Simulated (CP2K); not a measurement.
**A workflow on doublet [TiOF2]+**

We compute a single-point energy (doublet [TiOF2]+, RPA@PBE/ccGRB-D), then the energy (singlet TiOF2, RPA@PBE/ccGRB-D), then the energy (doublet [TiOF2]+, RPA@PBE/ccGRB-D), then a single-point energy (singlet TiOF2, RPA@PBE/ccGRB-D), then a single-point energy (doublet [TiOF2]+, RPA@PBE/ccGRB-D), then the energy (singlet TiOF2, RPA@PBE/ccGRB-D), then the energy (doublet [TiOF2]+, RPA@PBE/ccGRB-D) of F2OTi. The setting varied is the integral approximation. 

The results are computed with CP2K 2026.2.

1 further run of the same task is left out (set aside as unsound or not needed).

## (1) The structure to begin with

[TiOF2]+: 4 atoms, total charge +1, spin state doublet. As SMILES of the parent species, `[O]=[Ti]([F])[F]`. Geometry: a GFN2-xTB relaxation, a rough one for these elements and not checked as a minimum. That shape belongs to the parent species and isn't relaxed for this state.

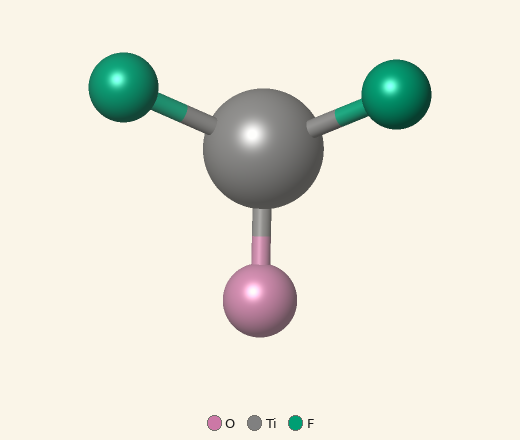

Viewed from a chosen angle; oxygen pink, titanium grey, fluorine teal.

## (2) The energy at RPA@PBE/ccGRB-D (density fitting, core potential, minimax 1, quadrature points 10) (run 1)

The input, run.inp:

```
&GLOBAL
    PROJECT run
    RUN_TYPE ENERGY
    PRINT_LEVEL MEDIUM
&END GLOBAL
&FORCE_EVAL
    METHOD QUICKSTEP
    &DFT
        BASIS_SET_FILE_NAME BASIS_ccGRB_UZH
        POTENTIAL_FILE_NAME POTENTIAL_UZH
        AUTO_BASIS RI_AUX SMALL
        SORT_BASIS EXP
        CHARGE 1
        MULTIPLICITY 2
        UNRESTRICTED_KOHN_SHAM T
        &QS
            METHOD GPW
            EPS_DEFAULT 1.0E-10
        &END QS
        &MGRID
            CUTOFF 400
            REL_CUTOFF 50
            NGRIDS 4
        &END MGRID
        &POISSON
            PERIODIC NONE
            POISSON_SOLVER MULTIPOLE
        &END POISSON
        # SCF settings
        &SCF
            SCF_GUESS ATOMIC
            EPS_SCF 1.0E-06
            MAX_SCF 40
            &OT
                MINIMIZER CG
                PRECONDITIONER FULL_ALL
            &END OT
            &OUTER_SCF
                EPS_SCF 1.0E-06
                MAX_SCF 5
            &END OUTER_SCF
        &END SCF
        &XC
            &XC_FUNCTIONAL
                &GGA_X_PBE
                &END GGA_X_PBE
                &GGA_C_PBE
                &END GGA_C_PBE
            &END XC_FUNCTIONAL
            # correlation from orbitals
            &WF_CORRELATION
                &RI_RPA
                    QUADRATURE_POINTS 10
                    MINIMAX_QUADRATURE T
                    # exact exchange
                    &HF
                        FRACTION 1
                        &SCREENING
                            EPS_SCHWARZ 1.0E-09
                        &END SCREENING
                        &MEMORY
                            MAX_MEMORY 1750
                        &END MEMORY
                    &END HF
                &END RI_RPA
                MEMORY 1500
                &INTEGRALS
                    ERI_METHOD OS
                &END INTEGRALS
                &LOW_SCALING
                &END LOW_SCALING
            &END WF_CORRELATION
        &END XC
        # extra output
        &PRINT
            &MOMENTS
                PERIODIC F
                REFERENCE COM
                MAX_MOMENT 1
            &END MOMENTS
            &MO_CUBES
                NLUMO 1
                NHOMO -1
                WRITE_CUBE F
            &END MO_CUBES
            &HIRSHFELD OFF
            &END HIRSHFELD
        &END PRINT
    &END DFT
    &SUBSYS
        # vacuum box
        &CELL
            ABC 8.5 9.4 9.6
            PERIODIC NONE
        &END CELL
        &COORD
            O      0.126060     0.507440     1.465250
            Ti    -0.303530    -0.166110     0.083020
            F      0.833410    -1.354510    -0.428040
            F     -0.655940     1.013190    -1.120230
        &END COORD
        &TOPOLOGY
            &CENTER_COORDINATES
            &END CENTER_COORDINATES
        &END TOPOLOGY
        &KIND O
            BASIS_SET ccGRB-D-q6
            POTENTIAL GTH-PBE-q6
        &END KIND
        &KIND Ti
            BASIS_SET ccGRB-D-q12
            POTENTIAL GTH-PBE-q12
        &END KIND
        &KIND F
            BASIS_SET ccGRB-D-q7
            POTENTIAL GTH-PBE-q7
        &END KIND
    &END SUBSYS
&END FORCE_EVAL
```

Started as:

```console
$ OMP_NUM_THREADS=2 cp2k.psmp -i run.inp > run.out 2>&1
```

What it wrote (excerpt; [...] marks lines left out):

```text
CP2K| version string:                                       CP2K version 2026.2
[...]
 GLOBAL| Method name                                                        CP2K
[...]
 GLOBAL| Run type                                                         ENERGY
[...]
 DFT| Spin unrestricted (spin-polarized) Kohn-Sham calculation               UKS
 DFT| Multiplicity                                                             2
[...]
 DFT| Charge                                                                   1
[...]
 FUNCTIONAL| GGA_X_PBE:
[...]
 FUNCTIONAL| GGA_C_PBE:
[...]
 QS| Method:                                                                 GPW
[...]
 QS| Density cutoff [a.u.]:                                                200.0
[...]
 QS| Relative density cutoff [a.u.]:                                        25.0
[...]
                             - Atoms:                                          4
[...]
                             - Spherical basis functions:                     65
[...]
 Number of electrons:                                                         16
[...]
     1 OT CG       0.15E+00    1.0     0.11521993      -119.1428997566 -1.19E+02
[...]
    20 OT CG       0.22E+00    1.1     0.00000034      -122.1014427017 -2.55E-10
  *** SCF run converged in    20 steps ***
[...]
  Overlap energy of the core charge distribution:               0.00000000063746
  Self energy of the core charge distribution:               -276.87432426345362
  Core Hamiltonian energy:                                     74.43236059545362
  Hartree energy:                                             100.19198168334162
  Exchange-correlation energy:                                -19.85146071764883
  Total energy:                                              -122.10144270166977
[...]
                     Mulliken Population Analysis
 #  Atom  Element  Kind  Atomic population (alpha,beta) Net charge  Spin moment
       1     O        1         3.412056     2.567588     0.020356     0.844468
       2     Ti       2         5.341303     5.417151     1.241546    -0.075848
       3     F        3         3.623483     3.508257    -0.131741     0.115226
       4     F        3         3.623157     3.507004    -0.130161     0.116154
 # Total charge and spin       16.000000    15.000000     1.000000     1.000000
[...]
  Dipole moment [Debye]
    X= -0.2704372E+01 Y= -0.1222546E+01 Z=  0.1588472E+01  Total=      3.3662280
[...]
 HOMO - LUMO gap [eV] :    0.906756
[...]
 ENERGY| Total FORCE_EVAL ( QS ) energy [hartree]           -121.760661941534238
[...]
```

Run time: 1.8 min. Hardware: 2 threads of Arm Neoverse V2, shared host; peak memory 1.1 GiB.

## (3) Singlet neutral TiOF2: a single-point energy at RPA@PBE/ccGRB-D (density fitting, core potential, minimax 1, quadrature points 10) (run 2)

The input, calc.inp:

```
&GLOBAL
  PROJECT_NAME calc
  RUN_TYPE ENERGY
  PRINT_LEVEL MEDIUM
&END GLOBAL

&FORCE_EVAL
  METHOD QS
  &DFT
    BASIS_SET_FILE_NAME BASIS_ccGRB_UZH
    POTENTIAL_FILE_NAME POTENTIAL_UZH
    AUTO_BASIS RI_AUX MEDIUM
    SORT_BASIS EXP
    CHARGE 0
    MULTIPLICITY 1
    &QS
      METHOD GPW
      EPS_DEFAULT 1.0E-10
    &END QS
    &MGRID
      CUTOFF 400
      REL_CUTOFF 50
      NGRIDS 4
    &END MGRID
    &POISSON
      PERIODIC NONE
      POISSON_SOLVER MULTIPOLE
    &END POISSON
    &SCF
      SCF_GUESS ATOMIC
      EPS_SCF 1.0E-06
      MAX_SCF 40
      &OT ON
        MINIMIZER DIIS
        PRECONDITIONER FULL_ALL
      &END OT
      &OUTER_SCF
        EPS_SCF 1.0E-06
        MAX_SCF 5
      &END OUTER_SCF
    &END SCF
    &XC
      &XC_FUNCTIONAL
        &GGA_X_PBE
        &END GGA_X_PBE
        &GGA_C_PBE
        &END GGA_C_PBE
      &END XC_FUNCTIONAL
      &WF_CORRELATION
        &RI_RPA
          QUADRATURE_POINTS 10
          MINIMAX_QUADRATURE T
          &HF
            FRACTION 1
            &SCREENING
              EPS_SCHWARZ 1.0E-09
              SCREEN_ON_INITIAL_P F
            &END SCREENING
            &INTERACTION_POTENTIAL
              POTENTIAL_TYPE COULOMB
            &END INTERACTION_POTENTIAL
            &MEMORY
              MAX_MEMORY 1750
            &END MEMORY
          &END HF
        &END RI_RPA
        MEMORY 1500
        &INTEGRALS
          ERI_METHOD OS
        &END INTEGRALS
        &LOW_SCALING
        &END LOW_SCALING
      &END WF_CORRELATION
    &END XC
    &PRINT
      &MOMENTS
        PERIODIC F
        REFERENCE COM
        MAX_MOMENT 1
      &END MOMENTS
      &MO_CUBES
        NLUMO 1
        NHOMO -1
        WRITE_CUBE F
      &END MO_CUBES
      &HIRSHFELD OFF
      &END HIRSHFELD
    &END PRINT
  &END DFT
  &SUBSYS
    &CELL
      ABC [angstrom] 8.5 9.4 9.6
      PERIODIC NONE
    &END CELL
    &COORD
      O      0.126060     0.507440     1.465250
      Ti    -0.303530    -0.166110     0.083020
      F      0.833410    -1.354510    -0.428040
      F     -0.655940     1.013190    -1.120230
    &END COORD
    &TOPOLOGY
      &CENTER_COORDINATES
      &END CENTER_COORDINATES
    &END TOPOLOGY
    &KIND O
      BASIS_SET ccGRB-D-q6
      POTENTIAL GTH-PBE-q6
    &END KIND
    &KIND Ti
      BASIS_SET ccGRB-D-q12
      POTENTIAL GTH-PBE-q12
    &END KIND
    &KIND F
      BASIS_SET ccGRB-D-q7
      POTENTIAL GTH-PBE-q7
    &END KIND
  &END SUBSYS
&END FORCE_EVAL
```

Started as:

```console
$ OMP_NUM_THREADS=2 cp2k.psmp -i calc.inp -o calc.out
```

What it wrote (excerpt; [...] marks lines left out):

```text
CP2K| version string:                                       CP2K version 2026.2
[...]
 GLOBAL| Method name                                                        CP2K
[...]
 GLOBAL| Run type                                                         ENERGY
[...]
 DFT| Spin restricted Kohn-Sham (RKS) calculation                            RKS
 DFT| Multiplicity                                                             1
[...]
 DFT| Charge                                                                   0
[...]
 FUNCTIONAL| GGA_X_PBE:
[...]
 FUNCTIONAL| GGA_C_PBE:
[...]
 QS| Method:                                                                 GPW
[...]
 QS| Density cutoff [a.u.]:                                                200.0
[...]
 QS| Relative density cutoff [a.u.]:                                        25.0
[...]
                             - Atoms:                                          4
[...]
                             - Spherical basis functions:                     65
[...]
 Number of electrons:                                                         32
[...]
     1 OT DIIS     0.15E+00    0.5     0.21072174      -119.6760550805 -1.20E+02
[...]
    40 OT DIIS     0.15E+00    0.6     0.00000088      -122.5216193879 -9.24E-11
  *** SCF run converged in    40 steps ***
[...]
  Overlap energy of the core charge distribution:               0.00000000063746
  Self energy of the core charge distribution:               -276.87432426345362
  Core Hamiltonian energy:                                     75.03851776894597
  Hartree energy:                                              99.57181406755710
  Exchange-correlation energy:                                -20.25762696161306
  Total energy:                                              -122.52161938792618
[...]
                     Mulliken Population Analysis
 #  Atom  Element  Kind  Atomic population                           Net charge
       1     O        1          6.379667                             -0.379667
       2     Ti       2         10.974421                              1.025579
       3     F        3          7.323398                             -0.323398
       4     F        3          7.322514                             -0.322514
 # Total charge                             32.000000                 -0.000000
[...]
 HOMO - LUMO gap [eV] :    3.711112
[...]
 ENERGY| Total FORCE_EVAL ( QS ) energy [hartree]           -122.182667544581079
[...]
```

Wall time 29 s (2 threads of Arm Neoverse V2, shared host); peak memory 0.89 GiB.

Runs 3 to 6 aren't shown in full; the table further down has their settings and results.

## (4) A single-point energy at RPA@PBE/ccGRB-D (density fitting, core potential, minimax 1, quadrature points 10) (run 7)

The input, job.inp:

```
&FORCE_EVAL
  METHOD Quickstep
  &DFT
    BASIS_SET_FILE_NAME BASIS_ccGRB_UZH
    POTENTIAL_FILE_NAME POTENTIAL_UZH
    AUTO_BASIS RI_AUX HUGE
    SORT_BASIS EXP
    CHARGE 1
    MULTIPLICITY 2
    UNRESTRICTED_KOHN_SHAM T
    ! Quickstep
    &QS
      METHOD GPW
      EPS_DEFAULT 1.0E-10
    &END QS
    ! real-space grids
    &MGRID
      CUTOFF 400
      REL_CUTOFF 50
      NGRIDS 4
    &END MGRID
    &POISSON
      PERIODIC NONE
      POISSON_SOLVER MULTIPOLE
    &END POISSON
    &SCF
      SCF_GUESS ATOMIC
      EPS_SCF 1.0E-06
      MAX_SCF 40
      &OT ON
        MINIMIZER CG
        PRECONDITIONER FULL_ALL
      &END OT
      &OUTER_SCF
        EPS_SCF 1.0E-06
        MAX_SCF 5
      &END OUTER_SCF
    &END SCF
    &XC
      &XC_FUNCTIONAL
        &GGA_X_PBE
        &END GGA_X_PBE
        &GGA_C_PBE
        &END GGA_C_PBE
      &END XC_FUNCTIONAL
      &WF_CORRELATION
        &RI_RPA
          QUADRATURE_POINTS 10
          MINIMAX_QUADRATURE T
          &HF
            FRACTION 1
            &SCREENING
              EPS_SCHWARZ 1.0E-09
              SCREEN_ON_INITIAL_P F
            &END SCREENING
            &INTERACTION_POTENTIAL
              POTENTIAL_TYPE COULOMB
            &END INTERACTION_POTENTIAL
            &MEMORY
              MAX_MEMORY 1750
            &END MEMORY
          &END HF
        &END RI_RPA
        MEMORY 1500
        &INTEGRALS
          ERI_METHOD OS
        &END INTEGRALS
        &LOW_SCALING
        &END LOW_SCALING
      &END WF_CORRELATION
    &END XC
    &PRINT
      &MOMENTS
        PERIODIC F
        REFERENCE COM
        MAX_MOMENT 1
      &END MOMENTS
      &MO_CUBES
        NLUMO 1
        NHOMO -1
        WRITE_CUBE F
      &END MO_CUBES
      &HIRSHFELD OFF
      &END HIRSHFELD
    &END PRINT
  &END DFT
  ! atoms, cell and kinds
  &SUBSYS
    &CELL
      ABC [angstrom] 8.5 9.4 9.6
      PERIODIC NONE
    &END CELL
    &COORD
      O      0.126060     0.507440     1.465250
      Ti    -0.303530    -0.166110     0.083020
      F      0.833410    -1.354510    -0.428040
      F     -0.655940     1.013190    -1.120230
    &END COORD
    &TOPOLOGY
      &CENTER_COORDINATES
      &END CENTER_COORDINATES
    &END TOPOLOGY
    &KIND O
      BASIS_SET ccGRB-D-q6
      POTENTIAL GTH-PBE-q6
    &END KIND
    &KIND Ti
      BASIS_SET ccGRB-D-q12
      POTENTIAL GTH-PBE-q12
    &END KIND
    &KIND F
      BASIS_SET ccGRB-D-q7
      POTENTIAL GTH-PBE-q7
    &END KIND
  &END SUBSYS
&END FORCE_EVAL

&GLOBAL
  PROJECT_NAME job
  RUN_TYPE ENERGY
  PRINT_LEVEL MEDIUM
&END GLOBAL
```

Started as:

```console
$ OMP_NUM_THREADS=2 cp2k.psmp job.inp > job.out
```

What it wrote:

```text
CP2K| version string:                                       CP2K version 2026.2
 CP2K| Input file name                                                   job.inp

 GLOBAL| Basis set file name                                     BASIS_ccGRB_UZH
 GLOBAL| Potential file name                                       POTENTIAL_UZH
 GLOBAL| Coordinate file name                                      __STD_INPUT__
 GLOBAL| Method name                                                        CP2K
 GLOBAL| Project name                                                        job
 GLOBAL| Run type                                                         ENERGY
 GLOBAL| FFT library                                                       FFTW3
 GLOBAL| Diagonalization library                                       ScaLAPACK
 GLOBAL| Global print level                                               MEDIUM
 GLOBAL| Total number of message passing processes                             1
 GLOBAL| Number of threads for this process                                    2
 GLOBAL| CPU model name                                                  UNKNOWN

 CELL| Volume [angstrom^3]:                                           767.040000
 CELL| Vector a [angstrom]:       8.500     0.000     0.000   |a| =     8.500000
 CELL| Vector b [angstrom]:       0.000     9.400     0.000   |b| =     9.400000
 CELL| Vector c [angstrom]:       0.000     0.000     9.600   |c| =     9.600000
 CELL| Angle (b,c), alpha [degree]:                                    90.000000
 CELL| Angle (a,c), beta  [degree]:                                    90.000000
 CELL| Angle (a,b), gamma [degree]:                                    90.000000
 CELL| Numerically orthorhombic:                                             YES
 CELL| Periodicity                                                          NONE

 GENERATE|  Preliminary Number of Bonds generated:                             0
 GENERATE|  Achieved consistency in connectivity generation.

 PW_GRID| Information for grid number                                          1
 PW_GRID| Cutoff [a.u.]                                                     34.5
 PW_GRID| spherical cutoff:                                                   NO
 PW_GRID|   Bounds   1              0      49                Points:          50
 PW_GRID|   Bounds   2              0      49                Points:          50
 PW_GRID|   Bounds   3              0      49                Points:          50
 PW_GRID| Volume element (a.u.^3)  0.4141E-01     Volume (a.u.^3)      5176.2426
 PW_GRID| Grid span                                                    HALFSPACE

 *******************************************************************************
 *   ___                                                                       *
 *  /   \                                                                      *
 * [ABORT]                                                                     *
 *  \___/            Invalid angular momentum quantum number specified         *
 *    |                                                                        *
 *  O/|                                                                        *
 * /| |                                                                        *
 * / \                                            aobasis/orbital_symbols.F:65 *
 *******************************************************************************

 ===== Routine Calling Stack =====

            2 qs_init_subsys
            1 CP2K

Program received signal SIGABRT: Process abort signal.
```

Wall time 0.24 s (2 threads of Arm Neoverse V2, shared host).

The input was rejected.

## (5) The series

| run | integral approximation | ot minimizer | partner | energy (Eh) | HOMO energy (eV) | LUMO energy (eV) | correlation energy (mEh) | wall time |
| --- | --- | --- | --- | --- | --- | --- | --- | --- |
| 1 | SMALL | CG | cation | -121.760662 | -16.20 | -15.30 | -1267.8 | 1.8 min |
| 2 | MEDIUM | DIIS | base | -122.182668 | -7.43 | -3.72 | -1273.6 | 29 s |
| 3 | MEDIUM | CG | cation | -121.760662 | -16.20 | -15.30 | -1267.8 | 1.8 min |
| 4 | LARGE | DIIS | base | -122.182872 | -7.43 | -3.72 | -1273.8 | 30 s |
| 5 | LARGE | CG | cation | -121.760919 | -16.20 | -15.30 | -1268.0 | 1.9 min |
| 6 | HUGE | DIIS | base | refused | – | – | – | 0.24 s |
| 7 | HUGE | CG | cation | refused | – | – | – | 0.24 s |

## (6) Results

| quantity | value |
| --- | --- |
| run 5, RPA@PBE/ccGRB-D: total energy | -121.76092 Eh |
| run 5, RPA@PBE/ccGRB-D: HOMO energy (PBE Kohn–Sham orbitals) (highest over α and β) | -16.20 eV |
| run 5, RPA@PBE/ccGRB-D: LUMO energy (PBE Kohn–Sham orbitals) (lowest over α and β) | -15.30 eV |
| run 5, RPA@PBE/ccGRB-D: RPA correlation energy | -1268.0 mEh |
| run 5, RPA@PBE/ccGRB-D: ⟨S²⟩ of the reference determinant | 0.758 |

All runs together took 6.4 min, the longest 1.9 min. 2 of the 7 runs did not end normally.
